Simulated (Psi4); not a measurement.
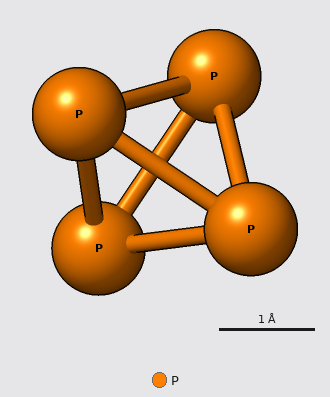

Figure 1. The structure (ball-and-stick view, seen at a tilt). Bond lengths as drawn: P–P 2.18 Å.

**Single-point calculation of P4**

System: P4, multiplicity 3.
Method: wB97X-V/def2-SVPD, UKS (Psi4 1.11).

The geometry is that of the parent species in another charge or spin state. The geometry comes from this level: PBE0-D4/def2-TZVP.

The input (p4.dat):
```
memory 1600 MB

molecule m {
  0 3
  P
  P 1 R2
  P 1 R3 2 A3
  P 3 R4 1 A4 2 D4

  R2 = 2.183836
  R3 = 2.183749
  A3 = 60.00032
  R4 = 2.183747
  A4 = 60.00076
  D4 = -70.53034
  symmetry c1
  no_reorient
  no_com
}

set basis def2-SVPD
set reference uks
set puream true
set e_convergence 1e-09
set d_convergence 1e-08
set scf_type pk
set dft_radial_points 99
set dft_spherical_points 590
set maxiter 100

energy('wb97x-v')
print_variables()
```

Run on 1 thread of Intel Xeon @ 2.50GHz (Skylake/Cascade Lake), 160 GiB of memory available, shared host.

Run as:
```bash
psi4 p4.dat p4.out -n 1
```

Log:
```
Psi4 1.11 release

   => Loading Basis Set <=

    Name: DEF2-SVPD
    Role: ORBITAL
    Keyword: BASIS

         ---------------------------------------------------------
                                   SCF
                              UKS Reference
                        1 Threads,   1525 MiB Core
         ---------------------------------------------------------

  ==> Geometry <==

    Molecular point group: c1
    Full point group: C1

    Geometry (in Angstrom), charge = 0, multiplicity = 3:

       Center              X                  Y                   Z               Mass
    ------------   -----------------  -----------------  -----------------  -----------------
         P            0.445763196017    -0.630408272829    -1.091886395023    30.973761998420
         P            0.445763196017    -0.630408272829     1.091949604977    30.973761998420
         P            0.445763196017     1.260779934808    -0.000022457393    30.973761998420
         P           -1.337289588050     0.000036610850    -0.000040752561    30.973761998420

  Running in c1 symmetry.

  Rotational constants: A =      0.11413  B =      0.11412  C =      0.11412 [cm^-1]
  Rotational constants: A =   3421.49270  B =   3421.34391  C =   3421.28645 [MHz]
  Nuclear repulsion =  327.132413600121595

  Charge       = 0
  Multiplicity = 3
  Electrons    = 60
  Nalpha       = 31
  Nbeta        = 29

  ==> Algorithm <==

  SCF Algorithm Type is PK.
  DIIS enabled.
  MOM disabled.
  Fractional occupation disabled.
  Guess Type is SAD.
  Energy threshold   = 1.00e-09
  Density threshold  = 1.00e-08
  Integral threshold = 1.00e-12

  ==> Primary Basis <==

  Basis Set: DEF2-SVPD
    Blend: DEF2-SVPD
    Number of shells: 40
    Number of basis functions: 96
    Number of Cartesian functions: 104
    Spherical Harmonics?: true
    Max angular momentum: 2

  ==> DFT Potential <==

   => LibXC <=

    Version 7.1.2

   => Composite Functional: WB97X-V <=

    wB97X-V Hyb-GGA Exchange-Correlation Functional

    Deriv               =              1
    GGA                 =           TRUE
    Meta                =          FALSE

    Exchange Hybrid     =           TRUE
    MP2 Hybrid          =          FALSE

   => Exchange-Correlation Functionals <=

    1.0000   wB97X-V range-separated functional

   => Exact (HF) Exchange <=

    0.8330            HF,LR [omega = 0.3000]
    0.1670               HF

   => LibXC Density Thresholds  <==

    XC_HYB_GGA_XC_WB97X_V:  1.00E-14

   => VV10 Non-Local Parameters <=

    VV10 B              =     6.0000E+00
    VV10 C              =     1.0000E-02

   => Molecular Quadrature <=

    Radial Scheme          =       TREUTLER
    Pruning Scheme         =           NONE
    Nuclear Scheme         =       TREUTLER

    Blocking Scheme        =         OCTREE
    BS radius alpha        =              1
    Pruning alpha          =              1
    Radial Points          =             99
    Spherical Points       =            590
    Total Points           =         220215
    Total Blocks           =           1750
    Max Points             =            256
    Max Functions          =             93
    Weights Tolerance      =       1.00E-15

  ==> Integral Setup <==

  Using in-core PK algorithm.
   Calculation information:
      Number of atoms:                   4
      Number of AO shells:              40
      Number of primitives:             80
      Number of atomic orbitals:       104
      Number of basis functions:        96

      Integral cutoff                 1.00e-12
      Number of threads:                 1

  Performing in-core PK
  Using 32524488 doubles for integral storage.
  We computed 312145 shell quartets total.
  Whereas there are 336610 unique shell quartets.

  Computing range-separated integrals for PK
  We computed 312145 wK shell quartets total.
  Whereas there are 336610 wK unique shell quartets.

  ==> DiskJK: Disk-Based J/K Matrices <==

    J tasked:                  Yes
    K tasked:                  Yes
    wK tasked:                 Yes
    Omega:               3.000E-01
    Memory [MiB]:              648
    Schwarz Cutoff:          1E-12

  Cached 50.0% of DFT collocation blocks in 0.251 [GiB].

  Minimum eigenvalue in the overlap matrix is 1.4830263669E-03.
  Reciprocal condition number of the overlap matrix is 2.0257592473E-04.
    Using symmetric orthogonalization.

  ==> Pre-Iterations <==

  SCF Guess: Superposition of Atomic Densities via on-the-fly atomic UHF (no occupation information).

   -------------------------
    Irrep   Nso     Nmo
   -------------------------
     A         96      96
   -------------------------
    Total      96      96
   -------------------------

  ==> Iterations <==

                        Total Energy        Delta E     RMS |[F,P]|

   @UKS iter SAD: -1364.83339423638449   -1.36483e+03   0.00000e+00
   @UKS iter   1: -1364.59715746142138    2.36237e-01   2.12404e-03 ADIIS/DIIS
   @UKS iter   2: -1364.61926148155840   -2.21040e-02   1.18496e-03 ADIIS/DIIS
   @UKS iter   3: -1364.62694424852953   -7.68277e-03   4.63910e-04 ADIIS/DIIS
   @UKS iter   4: -1364.62880123655509   -1.85699e-03   1.80826e-04 ADIIS/DIIS
   @UKS iter   5: -1364.62946888720785   -6.67651e-04   9.88820e-05 DIIS
   @UKS iter   6: -1364.62997611865148   -5.07231e-04   7.60286e-05 DIIS
   @UKS iter   7: -1364.63044651115479   -4.70393e-04   6.97693e-05 DIIS
   @UKS iter   8: -1364.63097793471206   -5.31424e-04   5.90588e-05 DIIS
   @UKS iter   9: -1364.63185276634590   -8.74832e-04   4.89290e-05 DIIS
[... 22 lines of further cycles ...]
   @UKS iter  32: -1364.63481273967523   -2.08634e-08   2.18599e-07 DIIS
   @UKS iter  33: -1364.63481274793503   -8.25980e-09   1.17937e-07 DIIS
   @UKS iter  34: -1364.63481275003892   -2.10389e-09   7.63035e-08 DIIS
   @UKS iter  35: -1364.63481275085610   -8.17181e-10   5.32019e-08 DIIS
   @UKS iter  36: -1364.63481275138292   -5.26825e-10   3.89780e-08 DIIS
   @UKS iter  37: -1364.63481275171648   -3.33557e-10   2.91904e-08 DIIS
   @UKS iter  38: -1364.63481275187473   -1.58252e-10   2.16792e-08 DIIS
   @UKS iter  39: -1364.63481275199956   -1.24828e-10   1.61371e-08 DIIS
   @UKS iter  40: -1364.63481275207323   -7.36691e-11   1.19353e-08 DIIS
   @UKS iter  41: -1364.63481275210461   -3.13776e-11   8.75006e-09 DIIS
  Energy and wave function converged.

  ==> Post-Iterations <==

   Electrons on quadrature grid:
      Nalpha   =   31.0000002462 ; deviation = 2.462e-07
      Nbeta    =   29.0000001998 ; deviation = 1.998e-07
      Ntotal   =   60.0000004460 ; deviation = 4.460e-07

   @Spin Contamination Metric:   1.007314980E-02
   @S^2 Expected:                2.000000000E+00
   @S^2 Observed:                2.010073150E+00
   @S   Expected:                1.000000000E+00
   @S   Observed:                1.000000000E+00

    Orbital Energies [Eh]
    ---------------------

    Alpha Occupied:

       1A    -77.105103     2A    -77.105085     3A    -77.098082
       4A    -77.098062     5A     -6.699883     6A     -6.699814
       7A     -6.693314     8A     -6.693266     9A     -4.857572
      10A     -4.857550    11A     -4.856754    12A     -4.856395
      13A     -4.854531    14A     -4.854507    15A     -4.853222
      16A     -4.852960    17A     -4.849499    18A     -4.849403
      19A     -4.848457    20A     -4.848446    21A     -0.984258
      22A     -0.693849    23A     -0.688782    24A     -0.680949
      25A     -0.465892    26A     -0.430574    27A     -0.405908
      28A     -0.405842    29A     -0.388221    30A     -0.374082
      31A     -0.183424

    Alpha Virtual:

      32A      0.037268    33A      0.039196    34A      0.040477
      35A      0.043642    36A      0.048524    37A      0.128113
      38A      0.153869    39A      0.170870    40A      0.172603
      41A      0.173091    42A      0.201816    43A      0.204872
      44A      0.208252    45A      0.219793    46A      0.227284
      47A      0.258135    48A      0.261207    49A      0.261631
      50A      0.327636    51A      0.330942    52A      0.332457
      53A      0.333678    54A      0.338953    55A      0.355202
      56A      0.356776    57A      0.358866    58A      0.369023
      59A      0.369403    60A      0.369758    61A      0.589937
      62A      0.665435    63A      0.672649    64A      0.676258
      65A      0.676587    66A      0.680352    67A      0.683240
      68A      0.696987    69A      0.697034    70A      0.697460
      71A      0.786098    72A      0.787173    73A      0.788336
      74A      0.858863    75A      0.859415    76A      0.876937
      77A      0.879932    78A      0.880494    79A      0.882153
      80A      0.882351    81A      0.882797    82A      0.933006
      83A      0.935972    84A      0.939041    85A      0.957588
      86A      0.965044    87A      0.968637    88A      0.971538
      89A      0.979687    90A      1.204411    91A      1.208009
      92A      1.212415    93A      1.343381    94A      1.454534
      95A      1.459343    96A      1.460776

    Beta Occupied:

       1A    -77.104518     2A    -77.104500     3A    -77.094493
       4A    -77.094474     5A     -6.699286     6A     -6.699229
       7A     -6.689700     8A     -6.689661     9A     -4.856613
      10A     -4.856379    11A     -4.855852    12A     -4.855712
      13A     -4.853633    14A     -4.853610    15A     -4.847539
      16A     -4.847335    17A     -4.845882    18A     -4.845863
      19A     -4.840803    20A     -4.840645    21A     -0.968768
      22A     -0.674052    23A     -0.655495    24A     -0.647145
      25A     -0.451263    26A     -0.395402    27A     -0.386848
      28A     -0.381538    29A     -0.362189

    Beta Virtual:

      30A     -0.129299    31A      0.045929    32A      0.048455
      33A      0.050213    34A      0.052933    35A      0.053525
      36A      0.088445    37A      0.129704    38A      0.157186
      39A      0.177176    40A      0.184006    41A      0.184611
      42A      0.207038    43A      0.211343    44A      0.214750
      45A      0.228578    46A      0.231607    47A      0.265487
      48A      0.271122    49A      0.271460    50A      0.333857
      51A      0.336223    52A      0.344875    53A      0.345190
      54A      0.347262    55A      0.359142    56A      0.359996
      57A      0.361236    58A      0.373453    59A      0.377100
      60A      0.377299    61A      0.595114    62A      0.678437
      63A      0.681166    64A      0.683234    65A      0.689097
      66A      0.689488    67A      0.694160    68A      0.702099
      69A      0.710699    70A      0.710831    71A      0.797559
      72A      0.797679    73A      0.803534    74A      0.872528
      75A      0.876499    76A      0.884308    77A      0.887978
      78A      0.889551    79A      0.896065    80A      0.901816
      81A      0.906137    82A      0.945019    83A      0.945980
      84A      0.950643    85A      0.970806    86A      0.974459
      87A      0.983982    88A      0.989147    89A      0.989754
      90A      1.213016    91A      1.217955    92A      1.230134
      93A      1.348486    94A      1.461824    95A      1.464300
      96A      1.470187

    Final Occupation by Irrep:
              A
    DOCC [    29 ]
    SOCC [     2 ]
    NA   [    31 ]
    NB   [    29 ]

  @UKS Final Energy: -1364.63481275210461

   => Energetics <=

    Nuclear Repulsion Energy =            327.1324136001215948
    One-Electron Energy =               -2538.4062101951008117
    Two-Electron Energy =                 916.3630974978088943
    DFT Exchange-Correlation Energy =     -69.9667001713987986
    Empirical Dispersion Energy =           0.0000000000000000
    VV10 Nonlocal Energy =                  0.2425865164643131
    Total Energy =                      -1364.6348127521046081

  UHF NO Occupations:
  HONO-2 :   29  A 1.9974545
  HONO-1 :   30  A 1.0000000
  HONO-0 :   31  A 1.0000000
  LUNO+0 :   32  A 0.0025455
  LUNO+1 :   33  A 0.0009447
  LUNO+2 :   34  A 0.0007994
  LUNO+3 :   35  A 0.0002632

Computation Completed

Properties will be evaluated at   0.000000,   0.000000,   0.000000 [a0]

Properties computed using the SCF density matrix

 Multipole Moments:

 ------------------------------------------------------------------------------------
     Multipole            Electronic (a.u.)      Nuclear  (a.u.)        Total (a.u.)
 ------------------------------------------------------------------------------------

 L = 1.  Multiply by 2.5417464519 to convert [e a0] to [Debye]
 Dipole X            :          0.1454359           -0.0000000            0.1454359
 Dipole Y            :          0.1028771            0.0000000            0.1028771
 Dipole Z            :         -0.1781817            0.0000000           -0.1781817
 Magnitude           :                                                    0.2519604

 ------------------------------------------------------------------------------------

	total time  =        192 seconds =       3.20 minutes

  Variable Map:
  ----------------------------------------------------------------------------
  "CURRENT ENERGY"              =>   -1364.634812752105
  "CURRENT REFERENCE ENERGY"    =>   -1364.634812752105
  "DD SOLVATION ENERGY"         =>       0.000000000000
  "DFT FUNCTIONAL TOTAL ENERGY" =>   -1364.634812752105
  "DFT TOTAL ENERGY"            =>   -1364.634812752105
  "DFT VV10 ENERGY"             =>       0.242586516464
  "DFT XC ENERGY"               =>     -69.966700171399
  "GRID ELECTRONS ALPHA"        =>      31.000000246189
  "GRID ELECTRONS BETA"         =>      29.000000199839
  "GRID ELECTRONS TOTAL"        =>      60.000000446027
  "NUCLEAR REPULSION ENERGY"    =>     327.132413600122
  "ONE-ELECTRON ENERGY"         =>   -2538.406210195101
  "PCM POLARIZATION ENERGY"     =>       0.000000000000
  "PE ENERGY"                   =>       0.000000000000
  "SCF ITERATION ENERGY"        =>   -1364.634812752105
  "SCF ITERATIONS"              =>      41.000000000000
  "SCF TOTAL ENERGY"            =>   -1364.634812752105
  "TWO-ELECTRON ENERGY"         =>     916.363097497809
  "XC GRID RADIAL POINTS"       =>      99.000000000000
  "XC GRID SPHERICAL POINTS"    =>     590.000000000000
  "XC GRID TOTAL POINTS"        =>  220215.000000000000

  Array Variable Map:
  ----------------------------------------------------------------------------
  "CURRENT DIPOLE"              =>       0.145435943881 ... -0.178181683176 1 by 3
  "SCF DIPOLE"                  =>       0.145435943881 ... -0.178181683176 1 by 3
  "SCF TOTAL ENERGIES"          =>   -1364.833394236384 ... -1364.634812752105 1 by 42

    Psi4 run time: 0:03:11.25
```

Results in brief:

```csv
quantity,value
outcome,converged
total energy,−1364.634813 hartree
basis functions,96
⟨S²⟩,2.010
dipole moment,0.64 D
wall time,3.2 min
peak memory,0.72 GiB
```
